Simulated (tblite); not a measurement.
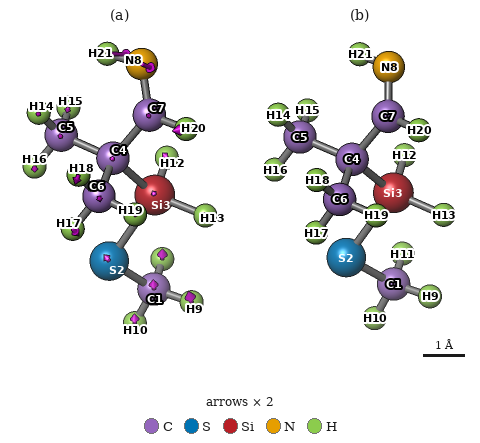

The structure of C5H13NSSi before (left) and after (right) a relaxation, at one scale. The purple arrows give the displacements, magnified 2 times.

A ball-and-stick model, seen from a free direction.

All numbers below come from tblite 0.8.0, GFN2-xTB geometry optimisation, gas phase. 

**Summarise the run.**

After 87 geometry steps the energy has fallen by 18.7 kJ/mol. H21 moves most after the best rigid fit: 0.49 Å. Largest moves by element: H 0.49 Å, N 0.30 Å, C 0.16 Å, S 0.12 Å, Si 0.07 Å. Among the contacts that change: Si3–C4 1.955 → 1.914 Å, C4–C7 1.532 → 1.495 Å, C7–N8 1.291 → 1.255 Å, C7–H20 1.114 → 1.088 Å. Among the angles between lasting bonds that change: C6–C4–C7 105.5° → 109.8°, C4–C7–N8 126.0° → 130.0°, C1–S2–Si3 102.7° → 99.0°. Cost: 0.84 s on 1 thread of Arm Neoverse V1 (shared host).
